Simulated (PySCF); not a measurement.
Geometry relaxation, with input and output: C₇H₁₀Si

System: C₇H₁₀Si.
Method: PBE0-D3(BJ)/def2-SVP geometry optimisation, gas phase (PySCF 2.14.0).

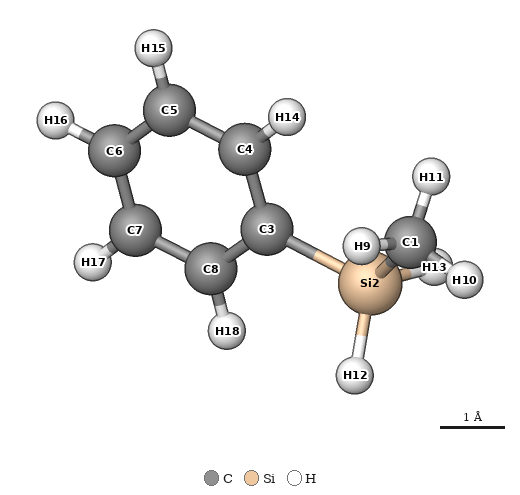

**Figure 1.** The starting structure (ball-and-stick view, seen at a tilt; atoms are numbered from 1 in the order of the input).

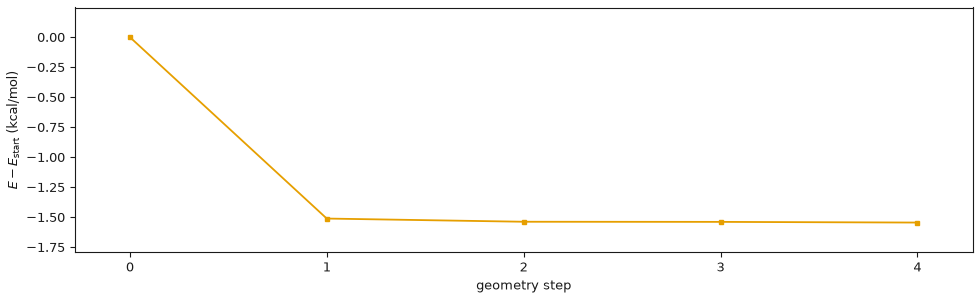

**Figure 2.** Progress of the relaxation, step by step (steps are counted from 0).

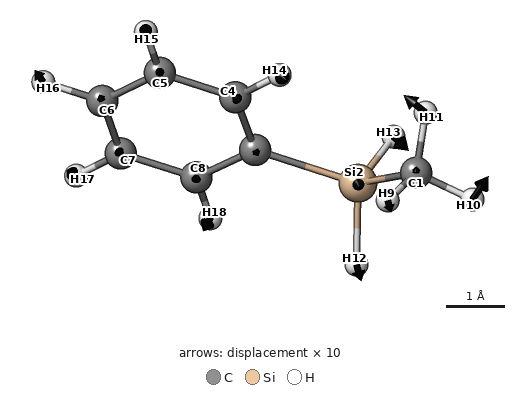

**Figure 3.** The starting structure with the displacements as black arrows, magnified 10 times (ball-and-stick view, seen at a tilt). The two geometries are laid on each other by the best rigid fit. The atom that moves furthest after the best rigid fit is H10 (0.053 Å). Largest moves by element: H 0.053 Å, Si 0.022 Å, C 0.018 Å. Among the contacts that change: Si2–H12 1.470 → 1.497 Å, C1–Si2 1.897 → 1.879 Å, C1–H10 1.086 → 1.101 Å, C4–H14 1.081 → 1.094 Å. Among the angles that change: H12–Si2–H13 109.2° → 107.1°. After 4 geometry steps the energy has fallen by 1.54 kcal/mol. Largest force component: 0.95 eV/Å at the start, 0.014 eV/Å at the end. (Atoms are counted from 1 in the order of the input.)

These pictures come from the run below.

### The input
```
{"job": {"xc": "PBE0", "basis": "def2-SVP", "d3": "d3bj", "grid": 1, "kind": "geom"}, "charge": 0, "multiplicity": 1}
C      2.871296     0.616960     0.363653
Si     1.771148    -0.785820    -0.286064
C     -0.055657    -0.322815    -0.141446
C     -0.484700     1.000986    -0.112241
C     -1.828192     1.319628    -0.024242
C     -2.776106     0.312646     0.037035
C     -2.370523    -1.011420     0.008885
C     -1.025769    -1.319846    -0.081492
H      2.575698     0.929803     1.361228
H      3.907064     0.295220     0.413818
H      2.834029     1.489618    -0.282105
H      2.003843    -2.003306     0.503260
H      2.093549    -1.055464    -1.695717
H      0.244202     1.797569    -0.158470
H     -2.137803     2.355292    -0.001961
H     -3.826095     0.558202     0.107152
H     -3.105376    -1.802805     0.057405
H     -0.716878    -2.355503    -0.103684
```

The first line tells a small driver script what to run in PySCF; the rest is the geometry in Å.

### What the program printed
```
step   0  E = -561.54187396  max force = 0.018413
step   1  E = -561.54428230  max force = 0.001715
step   2  E = -561.54432478  max force = 0.000734
step   3  E = -561.54432654  max force = 0.001243
step   4  E = -561.54433550  max force = 0.000266
optimisation converged
```

### Results in brief

```json
{"quantity": "outcome", "value": "converged"}
{"quantity": "total energy", "value": "−561.544335 hartree"}
{"quantity": "dipole moment", "value": "0.78 D"}
{"quantity": "point group", "value": "C1"}
{"quantity": "hardware", "value": "1 CPU thread, shared host"}
{"quantity": "wall time", "value": "86 s"}
{"quantity": "peak memory", "value": "0.66 GiB"}
```
